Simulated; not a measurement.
AlH2F3: several calculations on one system

## 1. Relaxation

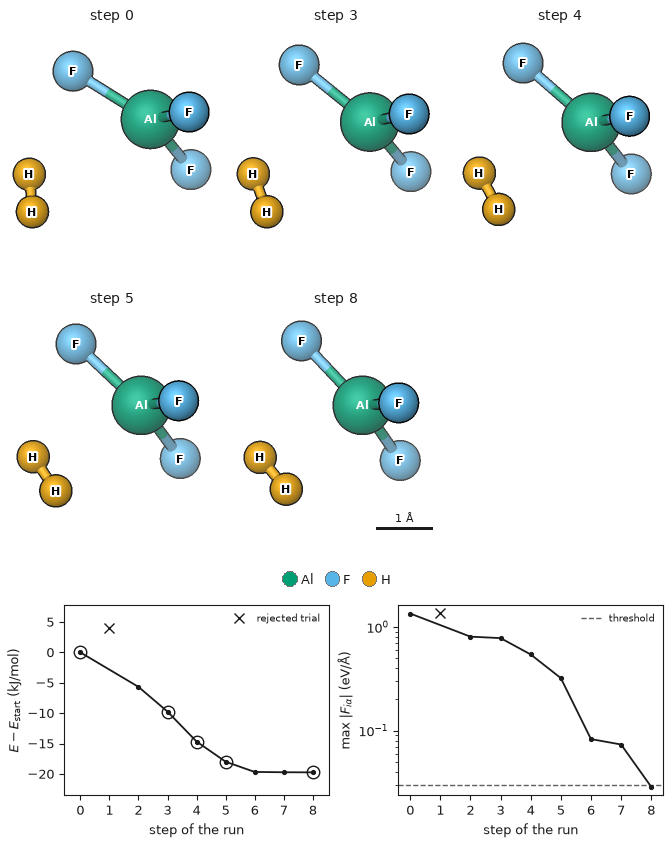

Frames of a relaxation of AlH$_{2}$F$_{3}$, marked on the history of the run. Style: ball-and-stick. Shown from a free direction.

The run was meant to prepare an end point of a later path (reaction) calculation, from a guessed geometry; whether the relaxed structure still is that end point isn't judged here.

Level of theory: RKS PBE0/def2-SVP. (no spin polarisation; force threshold 0.03 eV/Å; at most 50 steps)

> Describe the path.

The largest move after the best rigid fit is that of an H atom, 0.54 Å. By element the largest moves are H 0.54 Å, F 0.30 Å, Al 0.22 Å. Among the contacts that change: Al–H 2.753 → 2.105 Å, Al–H 2.407 → 2.080 Å, H–H 0.721 → 0.770 Å, Al–F 1.670 → 1.652 Å. The energy falls by 19.7 kJ/mol in 7 accepted moves (8 points after the start). The largest force component goes from 1.3 to 0.029 eV/Å. The line search rejected the trial step at point 1 of the run, counted from 0. From step 0 to 3: an H atom moves most (0.19 Å), energy −9.75 kJ/mol. From step 3 to 4: an H atom moves most (0.15 Å), energy −4.93 kJ/mol. From step 4 to 5: an H atom moves most (0.10 Å), energy −3.32 kJ/mol. From step 5 to 8: an H atom moves most (0.12 Å), energy −1.75 kJ/mol.

```csv
step,"E − E(0), kJ/mol","largest force component, eV/Å",note
0,0.00,1.3494,
1,4.03,1.3533,rejected
2,-5.68,0.8073,
3,-9.75,0.7817,
4,-14.67,0.5434,
5,-17.99,0.3214,
6,-19.67,0.0828,
7,-19.72,0.0734,
8,-19.74,0.0287,
```

## 2. Relaxation

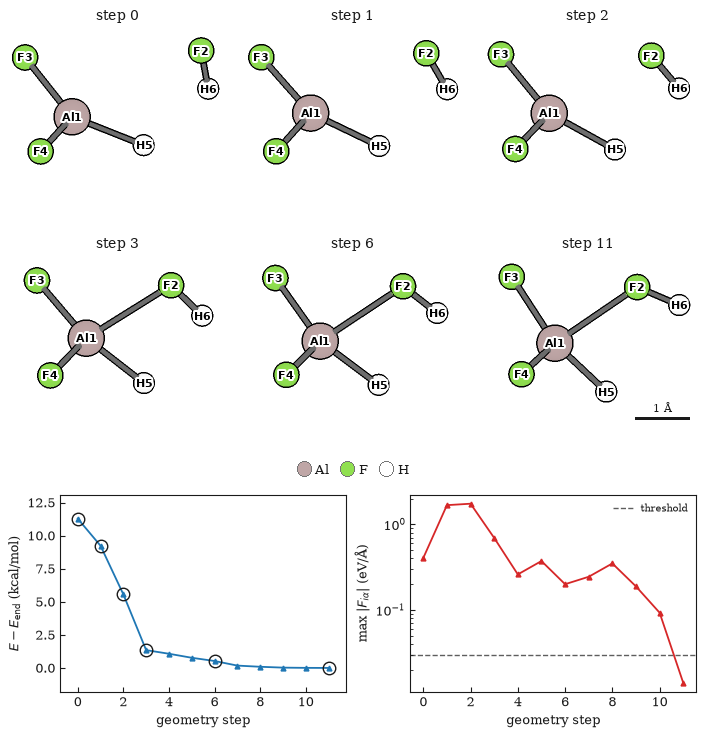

Frames of a relaxation of AlH₂F₃, marked on the history of the run. Style: ball-and-stick. Shown from a free direction.

The run was meant to prepare an end point of a later path (reaction) calculation, from a guessed geometry; whether the relaxed structure still is that end point isn't judged here.

Method: RKS PBE0/def2-SVP. (no spin polarisation; force threshold 0.03 eV/Å; at most 50 steps)

### Describe the path.

The largest move after the best rigid fit is that of F2, 0.67 Å. By element the largest moves are F 0.67 Å, H 0.43 Å, Al 0.24 Å. Near-neighbour distances that change, for instance: Al1–F2 2.878 → 2.023 Å, Al1–H5 1.566 → 1.580 Å, Al1–F3 1.651 → 1.663 Å, F2–H6 0.927 → 0.935 Å. New bonds form, among them: Al1–F2 (2.88 → 2.02 Å). Among the angles between lasting bonds that change: F3–Al1–F4 120.1° → 117.4°. The energy falls by 11.3 kcal/mol in 11 geometry steps. The largest force component goes from 0.4 to 0.014 eV/Å. From step 0 to 1: F2 moves most (0.19 Å), energy −2.05 kcal/mol. From step 1 to 2: F2 moves most (0.20 Å), energy −3.67 kcal/mol. From step 2 to 3: F2 moves most (0.20 Å), energy −4.22 kcal/mol. From step 3 to 6: F3 moves most (0.08 Å), energy −0.82 kcal/mol. From step 6 to 11: H6 moves most (0.23 Å), energy −0.52 kcal/mol.

## 3. Path

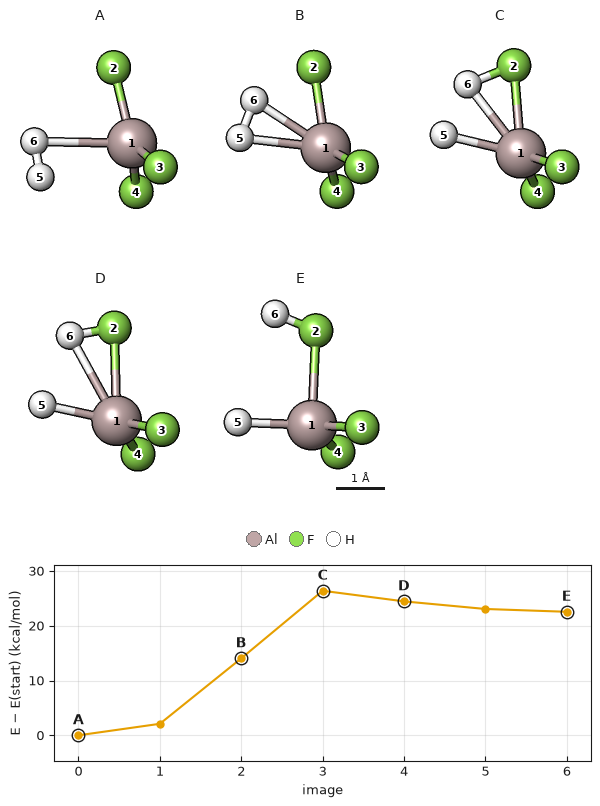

A search for the minimum-energy path of AlH$_{2}$F$_{3}$ by the nudged elastic band. Images are numbered from 0 (start) to 6 (end). Frames A to E are images 0, 2, 3, 4, 6. The picture is a ball-and-stick view, seen at a tilt.

These are results of RKS PBE0/def2-SVP, not measurements. Settings: 5 movable images; climbing image; force threshold 0.03 eV/Å; iteration limit 60; starting path through a guess of the saddle point.

### Describe the mechanism and the energy profile.

Breaking: H5–H6 (0.77 → 1.21 at the top → 2.47 Å). Forming: Al1–H5 (2.11 → 1.68 at the top → 1.58 Å), F2–H6 (2.35 → 1.08 at the top → 0.93 Å). Forward barrier 26.4 kcal/mol, backward barrier 3.8 kcal/mol, with image 3 at the top; the reaction energy is +22.5 kcal/mol. The band converged in 10 iterations. The largest component of the band force went from 3.2 to 0.024 eV/Å. The climbing image converged on the top of the path. Its vibrational analysis gives one imaginary mode (684i cm⁻¹), as a transition state must have.

Cost: 67 s on 1 thread of Intel(R) Xeon(R) 6975P-C (Granite Rapids) (shared host), peak memory 0.14 GiB.
